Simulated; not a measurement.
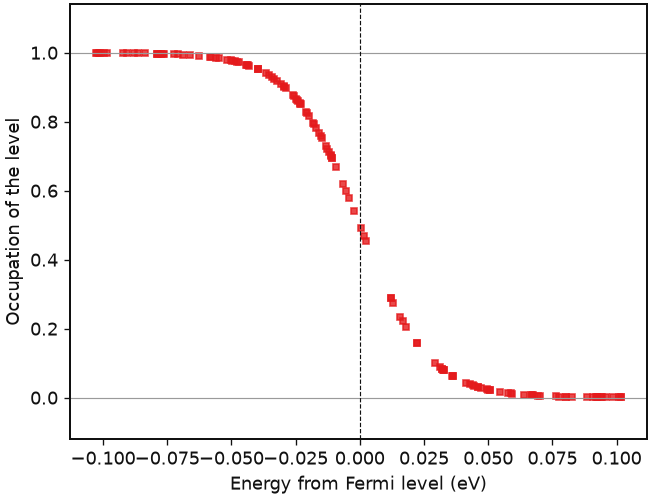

Occupations of the one-electron levels of the k mesh against their energy, from a run on SmNi2Sn2, space group P1, 5 atoms in the cell, with the program.

**Which smearing scheme was used (Fermi-Dirac, Gaussian, Methfessel-Paxton or cold), and about what width?**

Fermi-Dirac smearing with a width of 0.013 eV. The occupations stay between 0 and 1 and have long exponential tails; the slope at the Fermi level is 1/(4 × width).

Time and hardware: the run behind this took 2.4 min of wall time on one thread of Intel Xeon Platinum 8375C (Ice Lake). Shared host; development build.
